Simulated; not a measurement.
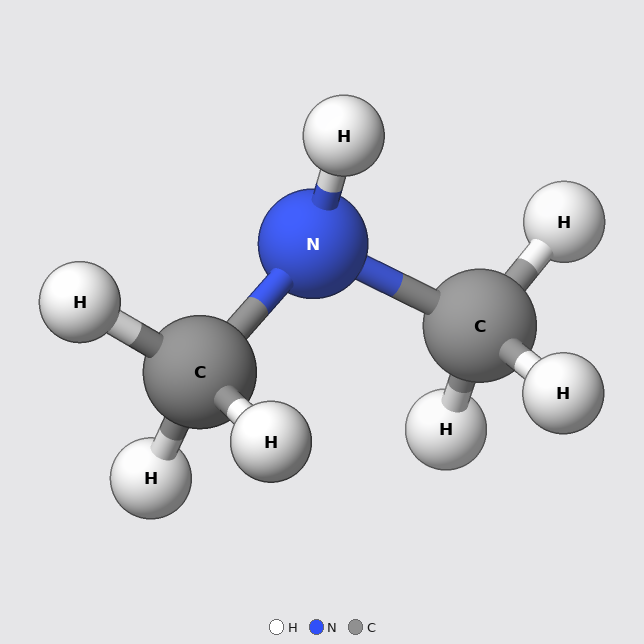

Computed geometry: PBE0-D4/def2-TZVP optimisation. Method: RKS PBE0-D4/def2-TZVP.

What does the calculation give?

The species is C₂H₇N.
- dipole moment: 0.96 D
- harmonic zero-point energy: 242.9 kJ/mol
- dispersion correction: −9.7 kJ/mol

The PBE0-D4/def2-TZVP vibrational analysis behind this (10 atoms in its input) took 22 s of wall time on 8 threads of Arm Neoverse V2. The host was shared with other jobs. The program was a development build.
